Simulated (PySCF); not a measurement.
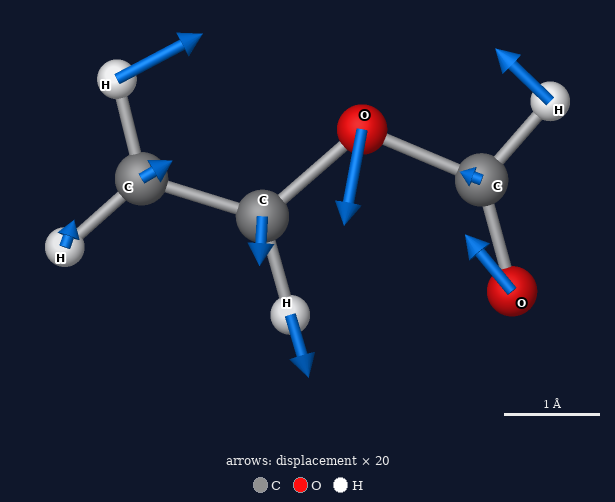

A relaxation of C₃H₄O₂. The starting structure is drawn; blue arrows show the displacements, 20 times their true length. The two geometries are superimposed by the best rigid fit.

The picture is a ball-and-stick view, seen face on.

The start comes from MMFF94s.

Computed with PySCF 2.14.0, density-fitted response routines, PBE0-D3(BJ)/def2-SVP geometry optimisation, gas phase. 

**What happened in the run?**

The energy falls by 8.26 kJ/mol in 9 geometry steps. Largest force component: 2.5 eV/Å at the start, 0.018 eV/Å at the end. The largest moves after the best rigid fit, 0.052 Å, are those of O and H atoms. Largest moves by element: O 0.052 Å, H 0.051 Å, C 0.026 Å. Among the contacts that change: C–O 1.222 → 1.194 Å, C–O 1.367 → 1.345 Å, C–O 1.394 → 1.373 Å, C–H 1.102 → 1.108 Å. Bond angles that change, for instance: C–O–C 115.8° → 118.4°, O–C–O 128.2° → 125.8°, C–C–H 123.1° → 125.3°.

Run time: the PBE0-D3(BJ)/def2-SVP geometry optimisation behind this (9 atoms in its input) took 24 s (wall time) on one thread (processor not recorded).
